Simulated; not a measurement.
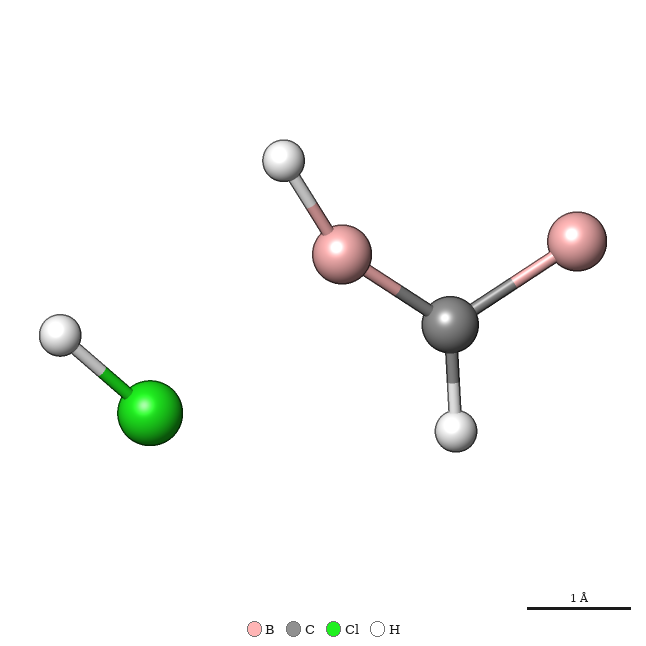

Ball-and-stick drawing of a structure.

The computed structure is the end point of a PBE0-D4/def2-TZVP optimisation. No frequency run is at hand to confirm it as a minimum.

Description:

It has 7 atoms: 1 carbon, 3 hydrogen, 2 boron and 1 chlorine (CH₃B₂Cl). Judged by distances it falls into 2 fragments: CH2B2, HCl. This geometry has Cs symmetry. All atoms lie on one plane. Coordination: 1 C trigonal planar; 1 B bent.

The PBE0-D4/def2-TZVP run behind this (7 atoms in its input) took 21 s of wall time on 2 threads of Intel Xeon Platinum 8488C. The host was shared with other jobs. The program was a development build.
